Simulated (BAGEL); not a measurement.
# AlH5S (Al(H2S)H3) at 6 levels

Aim: a comparison of 6 runs (HF/3-21G, HF/def2-SVP, Slater exchange/def2-SV(P), B3LYP/6-31G*, CASCI(8 orbitals)/STO-3G, RI-MP2/3-21G) of AlH5S (Al(H2S)H3). 

Program for the calculation: BAGEL 1.2.2.

2 further runs of the same task are left out: 2 set aside as unsound or not needed.

### 1 The system as given

The species is AlH5S (7 atoms), meant as a singlet with charge 0. SMILES: `[H][Al]([H])([H])<-[SH2]`. The shape comes from GFN2-xTB, which is rough for such elements, and wasn't checked as a minimum.

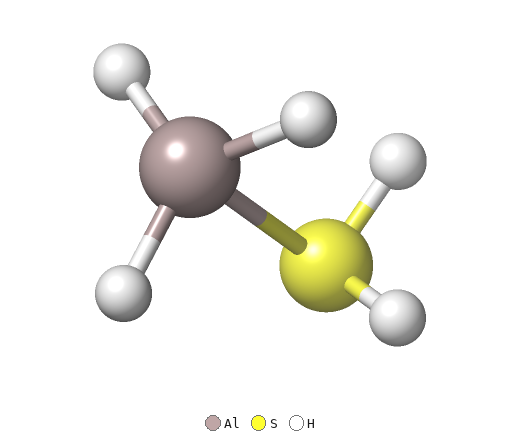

Viewed from a chosen angle; aluminium light grey, sulfur yellow, hydrogen white.

### 2 The energy at HF/3-21G (run 1)

Contents of input.json:

```json
{ "bagel" : [

{
  "title" : "molecule",
  "basis" : "3-21g",
  "df_basis" : "qzvpp-jkfit",
  "angstrom" : false,
  "geometry" : [
    { "atom" : "Al", "xyz" : [  0.24528645, -0.41946251, -1.91162805 ] },
    { "atom" : "S", "xyz" : [  0.28691712, -0.47609760,  2.75694034 ] },
    { "atom" : "H", "xyz" : [  0.96867361,  1.94666357,  2.80677242 ] },
    { "atom" : "H", "xyz" : [ -2.16464348,  0.09318240,  2.78999165 ] },
    { "atom" : "H", "xyz" : [  3.17880280, -0.35373783, -2.24620406 ] },
    { "atom" : "H", "xyz" : [ -1.25882216,  2.15288938, -1.97714486 ] },
    { "atom" : "H", "xyz" : [ -1.25621434, -2.94343741, -2.21870855 ] }
  ]
},
{ "title" : "hf", "df" : false },
{ "title" : "print", "file" : "orbitals.molden", "orbitals" : true }

]}
```

The run is started by

```sh
BAGEL_NUM_THREADS=1 BAGEL input.json > input.out
```

Log:

```text
* using 1 threads per process

  ===============================================================
  ===============================================================

  *** Geometry ***

  { "atom" : "Al", "xyz" : [      0.245286,     -0.419463,     -1.911628 ] },
  { "atom" : "S", "xyz" : [      0.286917,     -0.476098,      2.756940 ] },
  { "atom" : "H", "xyz" : [      0.968674,      1.946664,      2.806772 ] },
  { "atom" : "H", "xyz" : [     -2.164643,      0.093182,      2.789992 ] },
  { "atom" : "H", "xyz" : [      3.178803,     -0.353738,     -2.246204 ] },
  { "atom" : "H", "xyz" : [     -1.258822,      2.152889,     -1.977145 ] },
  { "atom" : "H", "xyz" : [     -1.256214,     -2.943437,     -2.218709 ] },

  Number of auxiliary basis functions:      346

  Since a DF basis is specified, we compute 2- and 3-index integrals:
    o Being stored without compression. Storage requirement is 0.004 GB

  Number of basis functions:       36
  Number of electrons      :       34

    * METHOD: MOLECULE                             0.07

  *** RHF ***

  === Nuclear Repulsion ===
    85.5494908239

      * DIIS with orbital gradients will be used.

  === RHF iteration (3-21g) ===
      0       -637.20477877          0.02315413           0.02
      1       -638.91294552          0.01684795           0.02
      2       -638.98018811          0.00610487           0.02
      3       -638.99234066          0.00068471           0.02
      4       -638.99255311          0.00018000           0.02
      5       -638.99256524          0.00004573           0.02
      6       -638.99256602          0.00000863           0.02
      7       -638.99256605          0.00000125           0.02
      8       -638.99256605          0.00000026           0.02
      9       -638.99256605          0.00000005           0.02
     10       -638.99256605          0.00000001           0.02
     11       -638.99256605          0.00000000           0.02
    * SCF iteration converged.

    * Permanent dipole moment:
           (    0.336415,    -0.576149,    -1.034136) a.u.

    * METHOD: HF                                   0.32

    * METHOD: PRINT                                0.00

  ===============================================================
```

Wall time 0.56 s (1 thread of Arm Neoverse V2, shared host).

### 3 The energy at HF/def2-SVP (run 2)

Contents of job.json:

```json
{ "bagel": [

{
  "title": "molecule",
  "basis": "svp",
  "df_basis": "qzvpp-jkfit",
  "angstrom": true,
  "geometry": [
    { "atom": "Al", "xyz": [    0.129800,   -0.221970,   -1.011590 ] },
    { "atom": "S", "xyz": [    0.151830,   -0.251940,    1.458910 ] },
    { "atom": "H", "xyz": [    0.512600,    1.030130,    1.485280 ] },
    { "atom": "H", "xyz": [   -1.145480,    0.049310,    1.476400 ] },
    { "atom": "H", "xyz": [    1.682150,   -0.187190,   -1.188640 ] },
    { "atom": "H", "xyz": [   -0.666140,    1.139260,   -1.046260 ] },
    { "atom": "H", "xyz": [   -0.664760,   -1.557600,   -1.174090 ] }
  ]
},
{ "title": "hf", "df": false },
{ "title": "print", "file": "orbitals.molden", "orbitals": true }

]}
```

The run is started by

```sh
BAGEL_NUM_THREADS=1 BAGEL job.json > job.out
```

Log:

```text
* using 1 threads per process

  ===============================================================
  ===============================================================

  *** Geometry ***

  { "atom" : "Al", "xyz" : [      0.245286,     -0.419463,     -1.911628 ] },
  { "atom" : "S", "xyz" : [      0.286917,     -0.476098,      2.756940 ] },
  { "atom" : "H", "xyz" : [      0.968674,      1.946664,      2.806772 ] },
  { "atom" : "H", "xyz" : [     -2.164643,      0.093182,      2.789992 ] },
  { "atom" : "H", "xyz" : [      3.178803,     -0.353738,     -2.246204 ] },
  { "atom" : "H", "xyz" : [     -1.258822,      2.152889,     -1.977145 ] },
  { "atom" : "H", "xyz" : [     -1.256214,     -2.943437,     -2.218709 ] },

  Number of auxiliary basis functions:      346

  Since a DF basis is specified, we compute 2- and 3-index integrals:
    o Being stored without compression. Storage requirement is 0.010 GB

  Number of basis functions:       61
  Number of electrons      :       34

    * METHOD: MOLECULE                             0.09

  *** RHF ***

  === Nuclear Repulsion ===
    85.5494907682

      * DIIS with orbital gradients will be used.

  === RHF iteration (svp) ===
      0       -639.37839393          0.02305234           0.12
      1       -642.00929601          0.01584799           0.12
      2       -642.11255521          0.00570496           0.12
      3       -642.13277135          0.00087543           0.12
      4       -642.13332371          0.00027137           0.12
      5       -642.13337561          0.00005148           0.12
      6       -642.13337794          0.00001241           0.11
      7       -642.13337807          0.00000351           0.11
      8       -642.13337808          0.00000106           0.11
      9       -642.13337808          0.00000026           0.11
     10       -642.13337808          0.00000007           0.10
     11       -642.13337808          0.00000002           0.10
     12       -642.13337808          0.00000001           0.10
    * SCF iteration converged.

    * Permanent dipole moment:
           (    0.241878,    -0.416352,    -1.258378) a.u.

    * METHOD: HF                                   1.56

    * METHOD: PRINT                                0.01

  ===============================================================
```

Run time: 1.8 s. Hardware: 1 thread of Arm Neoverse V2, shared host.

### 4 The energy at Slater exchange/def2-SV(P) (density fitting with svp-jkfit) (run 3)

Contents of input.json:

```json
{ "bagel" : [

{
  "title" : "molecule",
  "basis" : "def2-sv_p_.json",
  "df_basis" : "svp-jkfit",
  "angstrom" : false,
  "geometry" : [
    { "atom" : "Al", "xyz" : [     0.24528645,    -0.41946251,    -1.91162805 ] },
    { "atom" : "S", "xyz" : [     0.28691712,    -0.47609760,     2.75694034 ] },
    { "atom" : "H", "xyz" : [     0.96867361,     1.94666357,     2.80677242 ] },
    { "atom" : "H", "xyz" : [    -2.16464348,     0.09318240,     2.78999165 ] },
    { "atom" : "H", "xyz" : [     3.17880280,    -0.35373783,    -2.24620406 ] },
    { "atom" : "H", "xyz" : [    -1.25882216,     2.15288938,    -1.97714486 ] },
    { "atom" : "H", "xyz" : [    -1.25621434,    -2.94343741,    -2.21870855 ] }
  ]
},

{
  "title" : "ks",
  "xc_func" : "slater"
},

{
  "title" : "print",
  "file" : "orbitals.molden",
  "orbitals" : true
}

]}
```

The basis set def2-SV(P) is read from a file made from the Basis Set Exchange's data (not shown).

The run is started by

```sh
BAGEL_NUM_THREADS=1 BAGEL input.json > input.out
```

Log:

```text
* using 1 threads per process

  ===============================================================
  ===============================================================

  *** Geometry ***

  { "atom" : "Al", "xyz" : [      0.245286,     -0.419463,     -1.911628 ] },
  { "atom" : "S", "xyz" : [      0.286917,     -0.476098,      2.756940 ] },
  { "atom" : "H", "xyz" : [      0.968674,      1.946664,      2.806772 ] },
  { "atom" : "H", "xyz" : [     -2.164643,      0.093182,      2.789992 ] },
  { "atom" : "H", "xyz" : [      3.178803,     -0.353738,     -2.246204 ] },
  { "atom" : "H", "xyz" : [     -1.258822,      2.152889,     -1.977145 ] },
  { "atom" : "H", "xyz" : [     -1.256214,     -2.943437,     -2.218709 ] },

  Number of auxiliary basis functions:      346

  Since a DF basis is specified, we compute 2- and 3-index integrals:
    o Being stored without compression. Storage requirement is 0.006 GB

  Number of basis functions:       46
  Number of electrons      :       34

    * METHOD: MOLECULE                             0.07

  *** Kohn-Sham DFT ***

    * Removing 10819 points whose weight is below 1.00e-10
    * Grid points: 93523

  === Nuclear Repulsion ===
    85.5494908239

       - DIIS with orbital gradients will be used.

  === KS iteration (slater / def2-sv_p_.json) ===
      0       -618.97605969          0.10543714           0.06
      1       -620.12808329          0.12166357           0.06
      2       -556.56394212          0.18670799           0.06
      3       -635.70676914          0.09165584           0.06
      4       -633.17441422          0.08925770           0.06
      5       -636.43145644          0.05725271           0.06
      6       -636.77228935          0.05428352           0.06
      7       -633.19387065          0.11642939           0.06
      8       -638.23654911          0.02397288           0.06
      9       -638.40059788          0.00850904           0.06
     10       -638.41889849          0.00500946           0.06
     11       -638.42538182          0.00103271           0.07
     12       -638.42558017          0.00040024           0.06
     13       -638.42561670          0.00006381           0.06
     14       -638.42561760          0.00001545           0.06
     15       -638.42561765          0.00000489           0.06
     16       -638.42561765          0.00000260           0.06
     17       -638.42561765          0.00000113           0.06
     18       -638.42561765          0.00000016           0.06
     19       -638.42561765          0.00000011           0.06
     20       -638.42561765          0.00000003           0.06
     21       -638.42561765          0.00000001           0.06
     22       -638.42561765          0.00000000           0.06
    * SCF iteration converged.

    * Permanent dipole moment:
           (    0.255228,    -0.438804,    -1.391798) a.u.

    * METHOD: KS                                   1.70

    * METHOD: PRINT                                0.00

  ===============================================================
```

It took 1.9 s on 1 thread of Arm Neoverse V2, shared host; peak memory 0.21 GiB.

Runs 4 to 5 aren't shown in full; the table further down has their settings and results.

### 5 The energy at RI-MP2/3-21G (density fitting with svp-jkfit, cc-pvdz-ri for correlation) (run 6)

Contents of calc.json:

```json
{ "bagel" : [

{
  "title" : "molecule",
  "basis" : "3-21g",
  "df_basis" : "svp-jkfit",
  "angstrom" : "true",
  "geometry" : [
    { "atom" : "Al", "xyz" : [    0.129800,   -0.221970,   -1.011590 ] },
    { "atom" : "S", "xyz" : [    0.151830,   -0.251940,    1.458910 ] },
    { "atom" : "H", "xyz" : [    0.512600,    1.030130,    1.485280 ] },
    { "atom" : "H", "xyz" : [   -1.145480,    0.049310,    1.476400 ] },
    { "atom" : "H", "xyz" : [    1.682150,   -0.187190,   -1.188640 ] },
    { "atom" : "H", "xyz" : [   -0.666140,    1.139260,   -1.046260 ] },
    { "atom" : "H", "xyz" : [   -0.664760,   -1.557600,   -1.174090 ] }
  ]
},
{ "title" : "hf" },
{ "title" : "mp2", "ncore" : 10, "aux_basis" : "cc-pvdz-ri" }

]}
```

The run is started by

```sh
BAGEL_NUM_THREADS=1 BAGEL calc.json > calc.out
```

Log:

```text
* using 1 threads per process

  ===============================================================
  ===============================================================

  *** Geometry ***

  { "atom" : "Al", "xyz" : [      0.245286,     -0.419463,     -1.911628 ] },
  { "atom" : "S", "xyz" : [      0.286917,     -0.476098,      2.756940 ] },
  { "atom" : "H", "xyz" : [      0.968674,      1.946664,      2.806772 ] },
  { "atom" : "H", "xyz" : [     -2.164643,      0.093182,      2.789992 ] },
  { "atom" : "H", "xyz" : [      3.178803,     -0.353738,     -2.246204 ] },
  { "atom" : "H", "xyz" : [     -1.258822,      2.152889,     -1.977145 ] },
  { "atom" : "H", "xyz" : [     -1.256214,     -2.943437,     -2.218709 ] },

  Number of auxiliary basis functions:      346

  Since a DF basis is specified, we compute 2- and 3-index integrals:
    o Being stored without compression. Storage requirement is 0.004 GB

  Number of basis functions:       36
  Number of electrons      :       34

    * METHOD: MOLECULE                             0.07

  *** RHF ***

  === Nuclear Repulsion ===
    85.5494907682

      * DIIS with orbital gradients will be used.

  === RHF iteration (3-21g) ===
      0       -638.95634197          0.01253661           0.01
      1       -638.99079573          0.00225611           0.01
      2       -638.99244762          0.00040267           0.01
      3       -638.99251604          0.00009857           0.01
      4       -638.99251957          0.00002367           0.01
      5       -638.99251986          0.00000395           0.01
      6       -638.99251987          0.00000069           0.01
      7       -638.99251987          0.00000015           0.01
      8       -638.99251987          0.00000002           0.01
      9       -638.99251987          0.00000000           0.01
    * SCF iteration converged.

    * Permanent dipole moment:
           (    0.336452,    -0.576207,    -1.034272) a.u.

    * METHOD: HF                                   0.18

  *** RHF ***

  === Nuclear Repulsion ===
    85.5494907682

      * DIIS with orbital gradients will be used.

  === RHF iteration (3-21g) ===
      0       -638.99251987          0.00000000           0.01
    * SCF iteration converged.

    * Permanent dipole moment:
           (    0.336452,    -0.576207,    -1.034273) a.u.

  === DF-MP2 calculation ===

    * freezing 10 orbitals
  Number of auxiliary basis functions:      222

  Since a DF basis is specified, we compute 2- and 3-index integrals:
    o Being stored without compression. Storage requirement is 0.002 GB

  Number of basis functions:       36
  Number of electrons      :       34

    * 3-index integral transformation done
    * assembly done

      MP2 correlation energy:   -0.1066434388      0.03

      MP2 total energy:       -639.0991633082

    * METHOD: MP2                                  0.05

  ===============================================================
```

Run time: 0.48 s. Hardware: 1 thread of Arm Neoverse V2, shared host.

### 6 The series

```
run                                                                      level  integral approximation  Cartesian functions  energy (Eh)  dipole moment (D)  HOMO energy (eV)  LUMO energy (eV)  wall time
  1                                                                   HF/3-21G                    none                   no  -638.992566               3.13            -11.09              2.63     0.56 s
  2                                                                HF/def2-SVP                    none                   no  -642.133378               3.42            -11.02              2.95      1.8 s
  3                Slater exchange/def2-SV(P) (density fitting with svp-jkfit)               svp-jkfit                   no  -638.425618               3.77             -5.34             -0.14      1.9 s
  4       B3LYP/6-31G* (density fitting with qzvpp-jkfit, Cartesian functions)             qzvpp-jkfit                  yes  -643.604438               3.42             -7.61             -0.61      3.3 s
  5                  CASCI(8 orbitals)/STO-3G (density fitting with svp-jkfit)               svp-jkfit                  yes  -635.078068                  –                 –                 –      0.4 s
  6  RI-MP2/3-21G (density fitting with svp-jkfit, cc-pvdz-ri for correlation)               svp-jkfit                   no  -639.099163                  –                 –                 –     0.48 s
```

### 7 Results

| quantity | value |
| --- | --- |
| run 6: total energy | -639.09916 Eh |
| run 6: correlation energy (10 core orbitals frozen) | -106.6 mEh |

**Reading.** Over runs 1, 2, 3, 4 the dipole moment (its size) runs from 3.13 D (HF/3-21G) to 3.77 D (Slater exchange/def2-SV(P)). The two ends differ in method and basis. Over runs 1, 2, 3, 4 the HOMO–LUMO gap runs from 5.20 eV (Slater exchange/def2-SV(P)) to 13.97 eV (HF/def2-SVP). Totals of different functionals can't be ranked against each other. In run 5 the basis is minimal, so the values are rough. All runs together took 8.5 s, the longest 3.3 s.
